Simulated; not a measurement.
# Two runs on GaGeH₃ClF

System: GaGeH₃ClF, SMILES [F][Ga]([Cl])[GeH3].
Method of the first run: RKS PBE0-D4/def2-TZVPP.

The geometry comes from this level: PBE0-D4/def2-TZVP. Text and figures count atoms from 1; the logs count them from 0 in places.

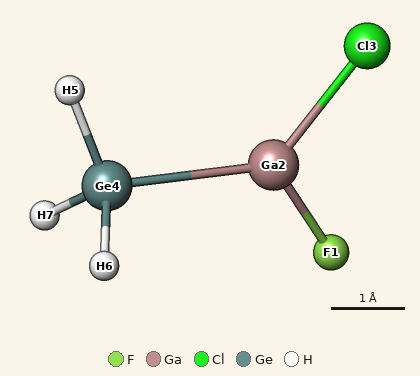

The structure (ball-and-stick view, seen at a tilt; atoms are numbered from 1 in the order of the input). Sticks mark near contacts. Bond lengths as drawn: Cl–Ga 2.14 Å, F–Ga 1.75 Å, Ga–Ge 2.42 Å and Ge–H 1.53 Å.

## The input, the first run
```yaml
crystal:
  periodic: [false, false, false]
  atoms:
    - {symbol: F, position_ang: [-0.000708, -2.240590, 1.459360]}
    - {symbol: Ga, position_ang: [0.710227, -0.881397, 0.612416]}
    - {symbol: Cl, position_ang: [2.842754, -0.879178, 0.752245]}
    - {symbol: Ge, position_ang: [-0.670217, 0.747606, -0.534290]}
    - {symbol: H, position_ang: [0.213284, 1.639916, -1.412617]}
    - {symbol: H, position_ang: [-1.390549, 1.600728, 0.518021]}
    - {symbol: H, position_ang: [-1.704791, 0.012915, -1.395144]}
basis:
  gaussian: {orbitals: def2-TZVPP}
hamiltonian: {xc: pbe0, dispersion: d4}
output: {orbitals: {seedname: orbitals}}
```

Hardware: 4 CPU threads, shared host.

## Output (the first run)
```
Functional definition: PBE0
  parameter a = 0.25
  parameter kappa = 0.804
  parameter beta = 0.06672455060314922
  exchange = (1 - a)*pbe_x(kappa = kappa, mu = beta*pi^2/3) + a*exact_x
  correlation = pbe_c(beta = beta)
1472 factors; their error is unknown
mean field evaluation 1: about -124164.9152 eV, gradient 4.8e1 eV
mean field evaluation 2: about -124155.0500 eV, gradient 9.6e1 eV
mean field evaluation 4: about -124168.0528 eV, gradient 4.0e0 eV
mean field evaluation 8: about -124168.0692 eV, gradient 6.8e-2 eV
mean field evaluation 16: about -124168.5677 eV, gradient 7.6e-5 eV
mean field -124168.56766994 eV, -4563.1106973924 hartree, gradient 7.6e-5 eV, S^2 0.000000; 0 other end points of the search recorded, 0 dependent functions left out
reference -124168.56770163 eV, -4563.1106985568 hartree; 46, 46 occupied and 165, 165 virtual orbitals, 1472 factors
Total energy: -124168.70594791 eV, -4563.1157790138 hartree
```

The input of the second run differs as follows (lines with − go, lines with + come):
```diff
-  gaussian: {orbitals: def2-TZVPP}
+  gaussian: {orbitals: def2-SVP}
```

Predict how the results change.

The total energy of the second run is 497.8 kcal/mol higher, which measures the change of settings and not a stability. The HOMO goes from −8.63 to −8.56 eV. The LUMO goes from −1.79 to −1.68 eV. The basis functions go from 211 to 111.

## Output (the second run)
```
Functional definition: PBE0
  parameter a = 0.25
  parameter kappa = 0.804
  parameter beta = 0.06672455060314922
  exchange = (1 - a)*pbe_x(kappa = kappa, mu = beta*pi^2/3) + a*exact_x
  correlation = pbe_c(beta = beta)
1073 factors; integrals over basis functions are off by at most 1.2e-3 eV
mean field evaluation 1: about -124144.1851 eV, gradient 4.2e1 eV
mean field evaluation 2: about -124135.8686 eV, gradient 8.4e1 eV
mean field evaluation 4: about -124146.9310 eV, gradient 3.3e0 eV
mean field evaluation 8: about -124146.9818 eV, gradient 1.7e-1 eV
mean field evaluation 16: about -124146.9819 eV, gradient 2.5e-5 eV
mean field -124146.98187726 eV, -4562.3174341426 hartree, gradient 2.5e-5 eV, S^2 0.000000; 0 other end points of the search recorded, 0 dependent functions left out
reference -124146.98190711 eV, -4562.3174352396 hartree; 46, 46 occupied and 65, 65 virtual orbitals, 1073 factors
Total energy: -124147.12015339 eV, -4562.3225156966 hartree
```

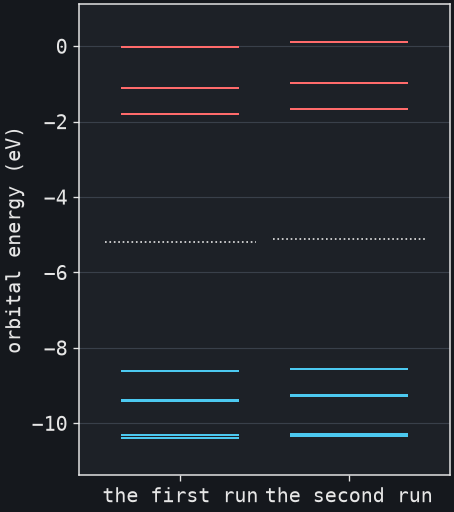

The five highest filled and three lowest empty orbital energies of the two runs; the dotted lines part filled from empty levels. The HOMO–LUMO gap is 6.84 eV in the first run and 6.88 eV in the second run.

## The two runs side by side

| quantity | the first run | the second run |
| --- | --- | --- |
| outcome | converged | converged |
| total energy (hartree) | −4563.115779 | −4562.322516 |
| HOMO (eV) | −8.63 | −8.56 |
| LUMO (eV) | −1.79 | −1.68 |
| basis functions | 211 | 111 |
| wall time (shared host) | 4.9 s | 2.2 s |
